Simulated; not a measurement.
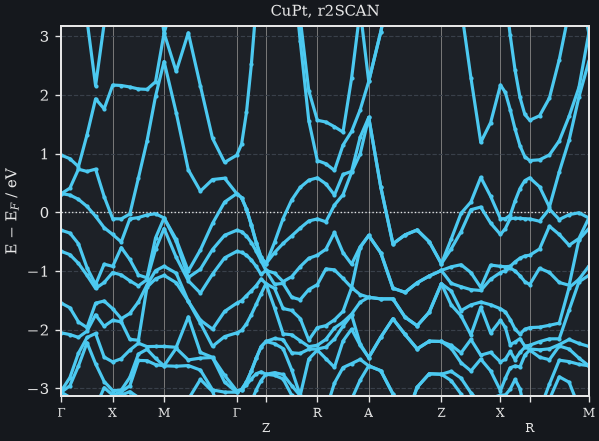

The picture comes from a calculation with the program.

Band structure. Energies are counted from the Fermi level. The path runs straight from each named point to the next. The path has few k points, so lines between them are rough.

> What lattice type does the k path imply?

A primitive tetragonal lattice: the path Γ–X–M–Γ–Z–R–A–Z–X–R–M runs through the special points of its Brillouin zone.

Input of the run:

```
crystal:
  lattice:
    - [3.19179, 0.0, 0.0]
    - [0.0, 3.19179, 0.0]
    - [0.0, 0.0, 5.610928]
  atoms:
    - { symbol: Pt, position: [0.0, 0.5, 0.0] }
    - { symbol: Pt, position: [0.5, 0.0, 0.5] }
    - { symbol: Cu, position: [0.0, 0.0, 0.25] }
    - { symbol: Cu, position: [0.0, 0.0, 0.75] }
  symmetry: { tolerance: 0.0003 }
kpoints:
  mp_grid: { grid: [11, 11, 6], shift: [0, 0, 0] }
  band_path:
    path:
      - [0.0, 0.0, 0.0]
      - [0.0, 0.5, 0.0]
      - [0.5, 0.5, 0.0]
      - [0.0, 0.0, 0.0]
      - [0.0, 0.0, 0.5]
      - [0.0, 0.5, 0.5]
      - [0.5, 0.5, 0.5]
      - [0.0, 0.0, 0.5]
      - [0.0, 0.5, 0.0]
      - [0.0, 0.5, 0.5]
      - [0.5, 0.5, 0.0]
    npoints: 6
magnetization:
  spin_polarized: false
scf:
  occupations: { method: fermi_dirac }
  lower_state_search: "off"
  max_iter: 200
hamiltonian:
  pseudopotentials: { kind: paw }
  xc: r2scan
basis:
  ecutwfc: 500
  fft_grid_basis: typed
output:
  forces: true
  stress: true
  eigenvalues: true
  bader: true
  populations: true
  elf: true
  write_potential: true
  volumetric_format: npy
  dos:
    e_range: [-12, 8]
    de: 0.05
    projected: { site_lists: { Cu: [Cu], Pt: [Pt] } }
checkpoint:
  read: saved_state
```

> Metal, semiconductor or insulator?

A metal: bands cross the Fermi level along this path.

> Which levels at A lie nearest to the Fermi level?

At A the nearest levels lie 0.40 eV below and 1.62 eV above the Fermi level.

The structure was built from a prototype or by substitution, so it need not be a known phase. The cell is at 75 GPa in this functional. Spin-orbit coupling is left out, which matters for Pt.

Timing: the run behind this (4 atoms in its input) needed 77 s of wall time on one thread (processor not recorded). The program was a development build.
